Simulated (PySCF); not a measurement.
# C₃H₅GeNSe: core binding energies at several levels of theory

How much do the core binding energies of C₃H₅GeNSe (`[GeH3][c]1cc[se]n1`) depend on the level of theory, and what does each level cost?

Programs: PySCF 2.14.0, with density-fitted response routines of our own. Each step states its level of theory. These are calculated values for one molecule in the gas phase, unless marked as measured. Atoms count from 0, in the outputs and in this text.

## (1) The starting structure

11 atoms, charge 0, multiplicity 1; geometry from: GFN2-xTB. The atoms were then displaced at random by about 0.01 Å, so the start is not that level's minimum.

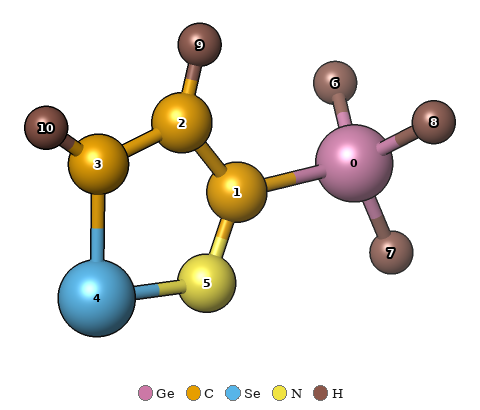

The starting geometry (germanium pink, carbon amber, selenium blue, nitrogen yellow, hydrogen brown), atoms numbered; sticks join atoms by distance.

## (2) Relaxing the molecule at PBE0-D3(BJ)/def2-SVP

Job settings and geometry (Å):

```
{"job": {"xc": "PBE0", "basis": "def2-SVP", "d3": "d3bj", "grid": 1, "shake": 0.01, "kind": "geom"}, "charge": 0, "multiplicity": 1}
Ge    -1.944650    -0.189820     0.090730
C     -0.045400    -0.278490    -0.183690
C      0.889670     0.636250     0.329270
C      2.218440     0.315270    -0.016190
Se     2.180540    -1.219710    -1.056680
N      0.402950    -1.263000    -0.902470
H     -2.266360    -0.139810     1.549520
H     -2.617160    -1.317900    -0.560570
H     -2.491340     1.115950    -0.473380
H      0.630950     1.485710     0.951420
H      3.080490     0.829720     0.256370
```

Run with:

```
$ OMP_NUM_THREADS=1 python probes_run.py task.json out
```

This one command runs all jobs of the session in turn.

Standard output:

```text
step   0  E = -4649.17323720  max force = 0.066413
step   1  E = -4649.18033730  max force = 0.009938
step   2  E = -4649.18115206  max force = 0.003415
step   3  E = -4649.18129406  max force = 0.002682
step   4  E = -4649.18132538  max force = 0.002278
step   5  E = -4649.18136059  max force = 0.000505
step   6  E = -4649.18136203  max force = 0.000523
step   7  E = -4649.18136660  max force = 0.000117
optimisation converged
```

It took 77 s on 1 thread of Intel Xeon Platinum 8488C, shared host; peak memory 0.63 GiB.

Relaxation path:

| step | energy from step 0 (eV) | largest force component (eV/Å) |
| --- | --- | --- |
| 0 | 0.0000 | 3.4151 |
| 1 | -0.1932 | 0.5110 |
| 2 | -0.2154 | 0.1756 |
| 3 | -0.2192 | 0.1379 |
| 4 | -0.2201 | 0.1171 |
| 5 | -0.2210 | 0.0260 |
| 6 | -0.2211 | 0.0269 |
| 7 | -0.2212 | 0.0060 |

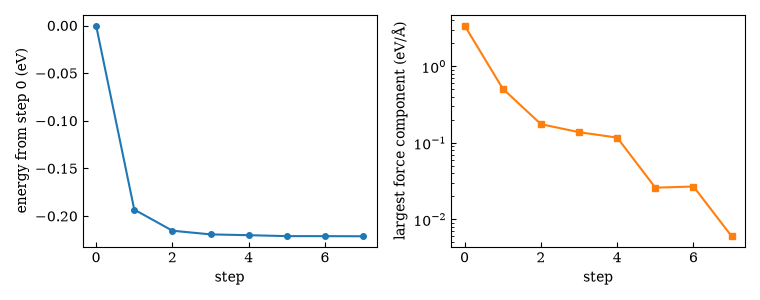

Energy and force, step by step.

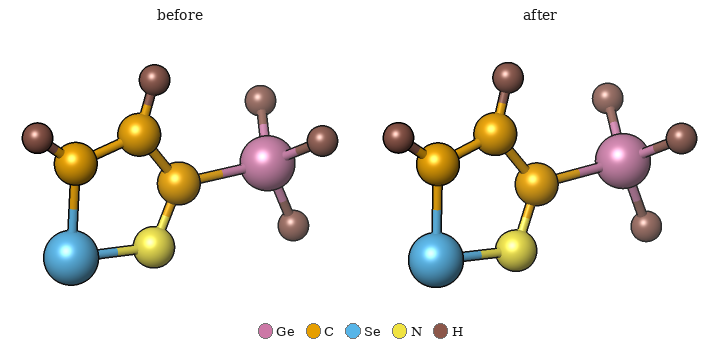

The geometry before (left) and after (right).

Distances of close pairs at the start and the end, largest changes first:

| bond | before (Å) | after (Å) | change (Å) |
| --- | --- | --- | --- |
| Ge0–H7 | 1.466 | 1.532 | +0.066 |
| C3–H10 | 1.040 | 1.091 | +0.050 |
| Ge0–H6 | 1.495 | 1.541 | +0.046 |
| C2–C3 | 1.410 | 1.366 | -0.044 |
| Ge0–C1 | 1.921 | 1.959 | +0.038 |
| C1–C2 | 1.405 | 1.437 | +0.032 |
| Se4–N5 | 1.785 | 1.815 | +0.030 |
| Ge0–H8 | 1.524 | 1.540 | +0.017 |

The next job starts from the end point, and lists it.

| at the end point | value |
| --- | --- |
| point group (found at 0.08 Å tolerance) | C1 |
| rotational constants (GHz, main isotopes) | 5.647, 0.612, 0.556 |
| dipole moment (D) | 2.20 |

## (3) Core holes by ΔSCF: SCAN, X2C

Job settings and geometry (Å):

```
{"job": {"kind": "xps"}, "charge": 0, "multiplicity": 1}
Ge    -1.959612    -0.261164     0.195157
C     -0.043267    -0.276989    -0.212032
C      0.916761     0.638873     0.339976
C      2.184643     0.414429    -0.116883
Se     2.170952    -1.007280    -1.291293
N      0.380199    -1.185735    -1.055730
H     -2.154305    -0.280457     1.723543
H     -2.613950    -1.489063    -0.445749
H     -2.588775     1.031961    -0.357185
H      0.661741     1.427647     1.050422
H      3.087291     0.966564     0.146950
```

Method: delta-SCF UKS SCAN, pcX-2 on the ionised atom, pcseg-1 elsewhere, spin-free X2C.

Standard output:

```text
ground state, core basis on atom 1 (C), 166 functions
  cycle   1  E = -4689.37613865  |g| = 3.87e-01
  cycle   2  E = -4689.27166109  |g| = 7.05e-01
  cycle   3  E = -4689.40259108  |g| = 2.11e-01
  cycle   4  E = -4689.41406926  |g| = 7.48e-02
  cycle   5  E = -4689.41530197  |g| = 3.64e-02
  cycle   6  E = -4689.41568659  |g| = 1.36e-02
  cycle   7  E = -4689.41572667  |g| = 4.56e-03
  cycle   8  E = -4689.41573148  |g| = 8.76e-04
  cycle   9  E = -4689.41572887  |g| = 4.95e-04
  E(ground) = -4689.56584163 Eh
hole in C 1s of atom 1
  cycle   1  E = -4678.12251974  |g| = 1.53e+00
  cycle   2  E = -4676.12269408  |g| = 2.45e+00
  cycle   3  E = -4678.28808259  |g| = 8.40e-01
  cycle   4  E = -4678.39803830  |g| = 7.68e-01
  cycle   5  E = -4678.68582566  |g| = 2.61e-01
  cycle   6  E = -4678.71113676  |g| = 1.34e-01
  cycle   7  E = -4678.72148555  |g| = 2.69e-02
  cycle   8  E = -4678.72182595  |g| = 1.13e-02
  cycle   9  E = -4678.72190106  |g| = 5.76e-03
  cycle  10  E = -4678.72193813  |g| = 3.25e-03
  cycle  11  E = -4678.72196262  |g| = 1.75e-03
  cycle  12  E = -4678.72198063  |g| = 9.18e-04
  cycle  13  E = -4678.72198275  |g| = 4.58e-04
  E(ion) = -4678.87113122 Eh   <S^2> = 0.7939   hole on atom = 1.000   binding energy = 291.018 eV
ground state, core basis on atom 2 (C), 166 functions
  cycle   1  E = -4689.41237787  |g| = 5.87e-02
  cycle   2  E = -4689.41219800  |g| = 3.34e-02
  cycle   3  E = -4689.41197896  |g| = 4.38e-02
  cycle   4  E = -4689.41240466  |g| = 1.56e-02
  cycle   5  E = -4689.41247122  |g| = 1.00e-03
  cycle   6  E = -4689.41247162  |g| = 4.64e-04
  E(ground) = -4689.56270977 Eh
hole in C 1s of atom 2
  cycle   1  E = -4678.14399494  |g| = 1.52e+00
  cycle   2  E = -4676.53374885  |g| = 2.29e+00
  cycle   3  E = -4678.34685643  |g| = 8.01e-01
  cycle   4  E = -4678.49229429  |g| = 6.56e-01
  cycle   5  E = -4678.71546985  |g| = 1.85e-01
  cycle   6  E = -4678.72802952  |g| = 1.07e-01
  cycle   7  E = -4678.73466459  |g| = 1.92e-02
  cycle   8  E = -4678.73485869  |g| = 9.73e-03
  cycle   9  E = -4678.73492178  |g| = 5.75e-03
  cycle  10  E = -4678.73495823  |g| = 3.51e-03
  cycle  11  E = -4678.73499255  |g| = 1.93e-03
  cycle  12  E = -4678.73500772  |g| = 9.39e-04
  cycle  13  E = -4678.73501116  |g| = 3.56e-04
  E(ion) = -4678.88462356 Eh   <S^2> = 0.7856   hole on atom = 1.000   binding energy = 290.566 eV
ground state, core basis on atom 3 (C), 166 functions
  cycle   1  E = -4689.41399977  |g| = 6.07e-02
  cycle   2  E = -4689.41359139  |g| = 4.64e-02
  cycle   3  E = -4689.41359358  |g| = 4.49e-02
  cycle   4  E = -4689.41407931  |g| = 1.67e-02
  cycle   5  E = -4689.41415625  |g| = 2.73e-03
  cycle   6  E = -4689.41415706  |g| = 9.09e-04
  cycle   7  E = -4689.41415381  |g| = 2.68e-04
  E(ground) = -4689.56457439 Eh
hole in C 1s of atom 3
  cycle   1  E = -4678.11878329  |g| = 1.52e+00
  cycle   2  E = -4676.17242079  |g| = 2.42e+00
  cycle   3  E = -4678.33284358  |g| = 8.55e-01
  cycle   4  E = -4678.45551176  |g| = 6.94e-01
  cycle   5  E = -4678.69961174  |g| = 1.99e-01
  cycle   6  E = -4678.70824416  |g| = 1.36e-01
  cycle   7  E = -4678.71913614  |g| = 5.75e-02
  cycle   8  E = -4678.72113185  |g| = 1.84e-02
  cycle   9  E = -4678.72135934  |g| = 5.65e-03
  cycle  10  E = -4678.72143982  |g| = 4.19e-03
  cycle  11  E = -4678.72150678  |g| = 2.63e-03
  cycle  12  E = -4678.72152757  |g| = 1.64e-03
  cycle  13  E = -4678.72153543  |g| = 7.76e-04
  cycle  14  E = -4678.72153776  |g| = 4.01e-04
  E(ion) = -4678.87073375 Eh   <S^2> = 0.8078   hole on atom = 1.000   binding energy = 290.994 eV
ground state, core basis on atom 5 (N), 166 functions
  cycle   1  E = -4689.42694649  |g| = 7.54e-02
  cycle   2  E = -4689.42695229  |g| = 2.22e-02
  cycle   3  E = -4689.42690980  |g| = 2.54e-02
  cycle   4  E = -4689.42706636  |g| = 4.76e-03
  cycle   5  E = -4689.42706983  |g| = 2.34e-03
  cycle   6  E = -4689.42707421  |g| = 6.59e-04
  cycle   7  E = -4689.42707195  |g| = 1.80e-04
  E(ground) = -4689.57576449 Eh
hole in N 1s of atom 5
  cycle   1  E = -4673.81539042  |g| = 1.87e+00
  cycle   2  E = -4672.11634002  |g| = 2.55e+00
  cycle   3  E = -4674.18288115  |g| = 8.45e-01
  cycle   4  E = -4674.30097814  |g| = 6.47e-01
  cycle   5  E = -4674.54079986  |g| = 1.98e-01
  cycle   6  E = -4674.55725793  |g| = 7.18e-02
  cycle   7  E = -4674.55866081  |g| = 4.83e-02
  cycle   8  E = -4674.56018777  |g| = 9.12e-03
  cycle   9  E = -4674.56025161  |g| = 4.55e-03
  cycle  10  E = -4674.56028315  |g| = 2.98e-03
  cycle  11  E = -4674.56029939  |g| = 2.01e-03
  cycle  12  E = -4674.56031712  |g| = 1.29e-03
  cycle  13  E = -4674.56032883  |g| = 5.23e-04
  cycle  14  E = -4674.56032645  |g| = 2.32e-04
  E(ion) = -4674.70862813 Eh   <S^2> = 0.7883   hole on atom = 1.000   binding energy = 404.555 eV
```

Run time: 28 s. Hardware: 1 thread of Intel Xeon Platinum 8488C, shared host; peak memory 0.56 GiB.

Binding energies by hole, beside the orbital energy of the ground state; the difference holds orbital relaxation and, for a density functional, its self-interaction error:

| hole | stands for | environment | ΔSCF (eV) | −ε (eV) | ⟨S²⟩ |
| --- | --- | --- | --- | --- | --- |
| C1s on C1 | C1 | substituted aromatic carbon next to a ring nitrogen | 291.02 | 274.9 | 0.794 |
| C1s on C2 | C2 | aromatic CH | 290.57 | 274.3 | 0.786 |
| C1s on C3 | C3 | aromatic CH next to the ring selenium | 290.99 | 275.0 | 0.808 |
| N1s on N5 | N5 | pyridine-type nitrogen of an azole | 404.56 | 386.6 | 0.788 |

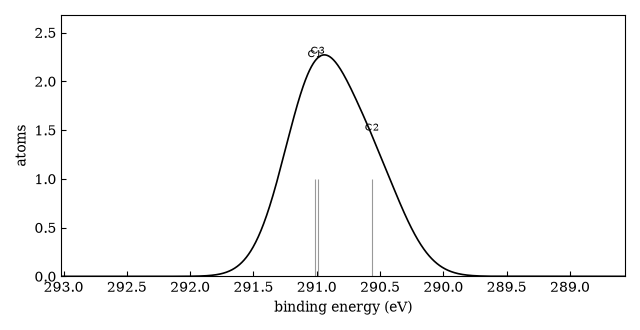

The C1s photoelectron lines, weighted by the number of atoms. Lines are broadened to a width of 0.60 eV (Gaussian).

## (4) Core holes by ΔSCF: B3LYP, X2C

Same as in step 3 but for these lines:

```diff
@@ -1,2 +1,2 @@
-{"job": {"kind": "xps"}, "charge": 0, "multiplicity": 1}
+{"job": {"kind": "xps", "xc": "B3LYP"}, "charge": 0, "multiplicity": 1}
 Ge    -1.959612    -0.261164     0.195157
```

Method: delta-SCF UKS B3LYP, pcX-2 on the ionised atom, pcseg-1 elsewhere, spin-free X2C.

Standard output:

```text
ground state, core basis on atom 1 (C), 166 functions
  cycle   1  E = -4689.47878122  |g| = 3.01e-01
  cycle   2  E = -4689.43893421  |g| = 4.91e-01
  cycle   3  E = -4689.49930368  |g| = 1.33e-01
  cycle   4  E = -4689.50330740  |g| = 4.76e-02
  cycle   5  E = -4689.50383219  |g| = 1.78e-02
  cycle   6  E = -4689.50392704  |g| = 6.83e-03
  cycle   7  E = -4689.50393944  |g| = 1.79e-03
  cycle   8  E = -4689.50393711  |g| = 3.32e-04
  E(ground) = -4689.51118076 Eh
hole in C 1s of atom 1
  cycle   1  E = -4678.21704682  |g| = 1.53e+00
  cycle   2  E = -4676.58671918  |g| = 2.34e+00
  cycle   3  E = -4678.56544150  |g| = 6.45e-01
  cycle   4  E = -4678.60360329  |g| = 6.28e-01
  cycle   5  E = -4678.79448060  |g| = 1.69e-01
  cycle   6  E = -4678.80625983  |g| = 6.55e-02
  cycle   7  E = -4678.80856571  |g| = 1.51e-02
  cycle   8  E = -4678.80867823  |g| = 3.37e-03
  cycle   9  E = -4678.80868762  |g| = 1.59e-03
  cycle  10  E = -4678.80869169  |g| = 1.43e-03
  cycle  11  E = -4678.80869556  |g| = 3.73e-04
  E(ion) = -4678.81590411 Eh   <S^2> = 0.7695   hole on atom = 1.000   binding energy = 291.033 eV
ground state, core basis on atom 2 (C), 166 functions
  cycle   1  E = -4689.50090541  |g| = 4.68e-02
  cycle   2  E = -4689.50077399  |g| = 3.33e-02
  cycle   3  E = -4689.50095464  |g| = 1.83e-02
  cycle   4  E = -4689.50102943  |g| = 4.22e-03
  cycle   5  E = -4689.50103637  |g| = 7.50e-04
  cycle   6  E = -4689.50103424  |g| = 2.20e-04
  E(ground) = -4689.50828092 Eh
hole in C 1s of atom 2
  cycle   1  E = -4678.23812434  |g| = 1.53e+00
  cycle   2  E = -4676.98832512  |g| = 2.15e+00
  cycle   3  E = -4678.59729261  |g| = 6.28e-01
  cycle   4  E = -4678.66522052  |g| = 5.43e-01
  cycle   5  E = -4678.81338099  |g| = 1.13e-01
  cycle   6  E = -4678.81877842  |g| = 5.30e-02
  cycle   7  E = -4678.82032231  |g| = 1.04e-02
  cycle   8  E = -4678.82038102  |g| = 2.97e-03
  cycle   9  E = -4678.82038741  |g| = 1.53e-03
  cycle  10  E = -4678.82039038  |g| = 9.77e-04
  cycle  11  E = -4678.82039106  |g| = 2.98e-04
  E(ion) = -4678.82761367 Eh   <S^2> = 0.7642   hole on atom = 1.000   binding energy = 290.636 eV
ground state, core basis on atom 3 (C), 166 functions
  cycle   1  E = -4689.50248937  |g| = 4.53e-02
  cycle   2  E = -4689.50216362  |g| = 4.09e-02
  cycle   3  E = -4689.50235654  |g| = 3.02e-02
  cycle   4  E = -4689.50257651  |g| = 9.61e-03
  cycle   5  E = -4689.50259700  |g| = 9.50e-04
  cycle   6  E = -4689.50259807  |g| = 3.44e-04
  E(ground) = -4689.50994397 Eh
hole in C 1s of atom 3
  cycle   1  E = -4678.21305909  |g| = 1.53e+00
  cycle   2  E = -4676.79233960  |g| = 2.25e+00
  cycle   3  E = -4678.57287340  |g| = 6.82e-01
  cycle   4  E = -4678.64647213  |g| = 5.57e-01
  cycle   5  E = -4678.79943051  |g| = 1.17e-01
  cycle   6  E = -4678.80495209  |g| = 4.30e-02
  cycle   7  E = -4678.80586375  |g| = 1.94e-02
  cycle   8  E = -4678.80605771  |g| = 8.44e-03
  cycle   9  E = -4678.80610322  |g| = 2.04e-03
  cycle  10  E = -4678.80610972  |g| = 1.25e-03
  cycle  11  E = -4678.80611624  |g| = 4.96e-04
  E(ion) = -4678.81341855 Eh   <S^2> = 0.7713   hole on atom = 1.000   binding energy = 291.067 eV
ground state, core basis on atom 5 (N), 166 functions
  cycle   1  E = -4689.51422056  |g| = 6.16e-02
  cycle   2  E = -4689.51292123  |g| = 8.08e-02
  cycle   3  E = -4689.51414345  |g| = 3.93e-02
  cycle   4  E = -4689.51451207  |g| = 4.93e-03
  cycle   5  E = -4689.51451841  |g| = 1.69e-03
  cycle   6  E = -4689.51451815  |g| = 3.08e-04
  E(ground) = -4689.52170987 Eh
hole in N 1s of atom 5
  cycle   1  E = -4673.91361752  |g| = 1.88e+00
  cycle   2  E = -4672.48755012  |g| = 2.49e+00
  cycle   3  E = -4674.43767831  |g| = 6.46e-01
  cycle   4  E = -4674.49398958  |g| = 5.19e-01
  cycle   5  E = -4674.64340075  |g| = 1.27e-01
  cycle   6  E = -4674.64993145  |g| = 3.01e-02
  cycle   7  E = -4674.65020020  |g| = 1.99e-02
  cycle   8  E = -4674.65044289  |g| = 3.95e-03
  cycle   9  E = -4674.65045577  |g| = 1.42e-03
  cycle  10  E = -4674.65045788  |g| = 9.45e-04
  cycle  11  E = -4674.65045844  |g| = 3.28e-04
  E(ion) = -4674.65759724 Eh   <S^2> = 0.7675   hole on atom = 1.000   binding energy = 404.473 eV
```

Run time: 49 s. Hardware: 1 thread of Intel Xeon Platinum 8488C, shared host; peak memory 0.78 GiB.

The holes in one table. −ε is the ground-state orbital energy:

| hole | stands for | environment | ΔSCF (eV) | −ε (eV) | ⟨S²⟩ |
| --- | --- | --- | --- | --- | --- |
| C1s on C1 | C1 | substituted aromatic carbon next to a ring nitrogen | 291.03 | 278.2 | 0.770 |
| C1s on C2 | C2 | aromatic CH | 290.64 | 277.6 | 0.764 |
| C1s on C3 | C3 | aromatic CH next to the ring selenium | 291.07 | 278.3 | 0.771 |
| N1s on N5 | N5 | pyridine-type nitrogen of an azole | 404.47 | 390.4 | 0.768 |

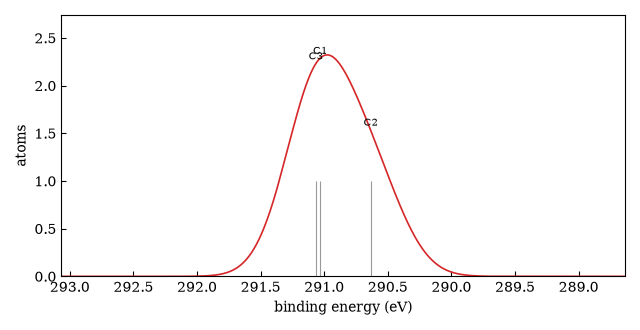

The C1s photoelectron lines, weighted by the number of atoms. Lines are broadened to a width of 0.60 eV (Gaussian).

## (5) Core holes by ΔSCF: PBE0, X2C

Same as in step 4 but for these lines:

```diff
@@ -1,2 +1,2 @@
-{"job": {"kind": "xps", "xc": "B3LYP"}, "charge": 0, "multiplicity": 1}
+{"job": {"kind": "xps", "xc": "PBE0"}, "charge": 0, "multiplicity": 1}
 Ge    -1.959612    -0.261164     0.195157
```

Level: delta-SCF UKS PBE0, pcX-2 on the ionised atom, pcseg-1 elsewhere, spin-free X2C.

Standard output:

```text
ground state, core basis on atom 1 (C), 166 functions
  cycle   1  E = -4688.64130286  |g| = 2.57e-01
  cycle   2  E = -4688.62405408  |g| = 3.67e-01
  cycle   3  E = -4688.65695022  |g| = 1.12e-01
  cycle   4  E = -4688.65985526  |g| = 3.61e-02
  cycle   5  E = -4688.66015319  |g| = 1.40e-02
  cycle   6  E = -4688.66020822  |g| = 5.27e-03
  cycle   7  E = -4688.66021490  |g| = 1.14e-03
  cycle   8  E = -4688.66021599  |g| = 2.90e-04
  E(ground) = -4688.66598964 Eh
hole in C 1s of atom 1
  cycle   1  E = -4677.38989334  |g| = 1.53e+00
  cycle   2  E = -4676.00454617  |g| = 2.20e+00
  cycle   3  E = -4677.77131318  |g| = 6.01e-01
  cycle   4  E = -4677.83033534  |g| = 5.36e-01
  cycle   5  E = -4677.97035497  |g| = 1.47e-01
  cycle   6  E = -4677.97940534  |g| = 5.12e-02
  cycle   7  E = -4677.98083427  |g| = 1.17e-02
  cycle   8  E = -4677.98091323  |g| = 3.28e-03
  cycle   9  E = -4677.98093228  |g| = 1.79e-03
  cycle  10  E = -4677.98094463  |g| = 1.48e-03
  cycle  11  E = -4677.98094745  |g| = 4.85e-04
  E(ion) = -4677.98668453 Eh   <S^2> = 0.7778   hole on atom = 1.000   binding energy = 290.599 eV
ground state, core basis on atom 2 (C), 166 functions
  cycle   1  E = -4688.65660177  |g| = 6.28e-02
  cycle   2  E = -4688.65647149  |g| = 3.44e-02
  cycle   3  E = -4688.65657060  |g| = 2.70e-02
  cycle   4  E = -4688.65674273  |g| = 7.87e-03
  cycle   5  E = -4688.65675823  |g| = 8.34e-04
  cycle   6  E = -4688.65675975  |g| = 3.77e-04
  E(ground) = -4688.66253454 Eh
hole in C 1s of atom 2
  cycle   1  E = -4677.41216933  |g| = 1.53e+00
  cycle   2  E = -4676.38540610  |g| = 2.01e+00
  cycle   3  E = -4677.80335144  |g| = 5.83e-01
  cycle   4  E = -4677.87879501  |g| = 4.69e-01
  cycle   5  E = -4677.98888963  |g| = 9.62e-02
  cycle   6  E = -4677.99284994  |g| = 4.13e-02
  cycle   7  E = -4677.99378467  |g| = 8.16e-03
  cycle   8  E = -4677.99382778  |g| = 2.55e-03
  cycle   9  E = -4677.99383708  |g| = 1.30e-03
  cycle  10  E = -4677.99384129  |g| = 1.12e-03
  cycle  11  E = -4677.99384177  |g| = 4.02e-04
  E(ion) = -4677.99958409 Eh   <S^2> = 0.7695   hole on atom = 1.000   binding energy = 290.154 eV
ground state, core basis on atom 3 (C), 166 functions
  cycle   1  E = -4688.65850895  |g| = 6.16e-02
  cycle   2  E = -4688.65823315  |g| = 3.99e-02
  cycle   3  E = -4688.65824607  |g| = 3.87e-02
  cycle   4  E = -4688.65862913  |g| = 8.37e-03
  cycle   5  E = -4688.65864567  |g| = 1.00e-03
  cycle   6  E = -4688.65864793  |g| = 3.23e-04
  E(ground) = -4688.66449757 Eh
hole in C 1s of atom 3
  cycle   1  E = -4677.38522608  |g| = 1.53e+00
  cycle   2  E = -4676.21235266  |g| = 2.11e+00
  cycle   3  E = -4677.77708289  |g| = 6.32e-01
  cycle   4  E = -4677.85704232  |g| = 4.86e-01
  cycle   5  E = -4677.97295325  |g| = 1.01e-01
  cycle   6  E = -4677.97735660  |g| = 2.93e-02
  cycle   7  E = -4677.97780000  |g| = 1.24e-02
  cycle   8  E = -4677.97788750  |g| = 6.57e-03
  cycle   9  E = -4677.97792051  |g| = 2.50e-03
  cycle  10  E = -4677.97793702  |g| = 1.61e-03
  cycle  11  E = -4677.97794656  |g| = 6.29e-04
  cycle  12  E = -4677.97794700  |g| = 2.72e-04
  E(ion) = -4677.98375392 Eh   <S^2> = 0.7816   hole on atom = 1.000   binding energy = 290.638 eV
ground state, core basis on atom 5 (N), 166 functions
  cycle   1  E = -4688.67022282  |g| = 8.14e-02
  cycle   2  E = -4688.66888937  |g| = 8.30e-02
  cycle   3  E = -4688.66987652  |g| = 5.51e-02
  cycle   4  E = -4688.67061482  |g| = 6.86e-03
  cycle   5  E = -4688.67062574  |g| = 1.75e-03
  cycle   6  E = -4688.67062670  |g| = 3.01e-04
  E(ground) = -4688.67631033 Eh
hole in N 1s of atom 5
  cycle   1  E = -4673.08105731  |g| = 1.88e+00
  cycle   2  E = -4671.86238887  |g| = 2.37e+00
  cycle   3  E = -4673.63220285  |g| = 6.09e-01
  cycle   4  E = -4673.70566742  |g| = 4.44e-01
  cycle   5  E = -4673.81428203  |g| = 1.12e-01
  cycle   6  E = -4673.81942653  |g| = 2.30e-02
  cycle   7  E = -4673.81960542  |g| = 1.52e-02
  cycle   8  E = -4673.81975313  |g| = 3.47e-03
  cycle   9  E = -4673.81976384  |g| = 1.63e-03
  cycle  10  E = -4673.81976730  |g| = 1.07e-03
  cycle  11  E = -4673.81977009  |g| = 3.59e-04
  E(ion) = -4673.82540277 Eh   <S^2> = 0.7730   hole on atom = 1.000   binding energy = 404.114 eV
```

Run time: 49 s. Hardware: 1 thread of Intel Xeon Platinum 8488C, shared host; peak memory 0.8 GiB.

Binding energies by hole, beside the orbital energy of the ground state; the difference holds orbital relaxation and, for a density functional, its self-interaction error:

| hole | stands for | environment | ΔSCF (eV) | −ε (eV) | ⟨S²⟩ |
| --- | --- | --- | --- | --- | --- |
| C1s on C1 | C1 | substituted aromatic carbon next to a ring nitrogen | 290.60 | 279.7 | 0.778 |
| C1s on C2 | C2 | aromatic CH | 290.15 | 279.0 | 0.769 |
| C1s on C3 | C3 | aromatic CH next to the ring selenium | 290.64 | 279.8 | 0.782 |
| N1s on N5 | N5 | pyridine-type nitrogen of an azole | 404.11 | 392.3 | 0.773 |

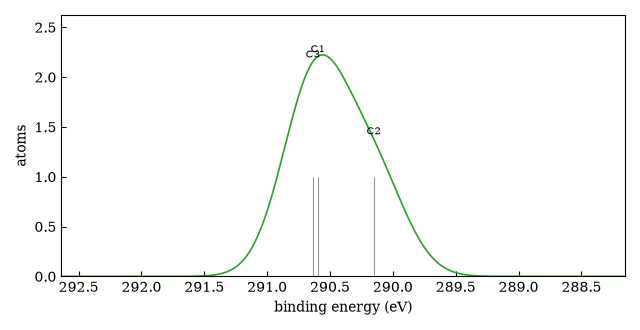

The C1s photoelectron lines, weighted by the number of atoms. Lines are broadened to a width of 0.60 eV (Gaussian).

(Continued in part 2 of 3.)
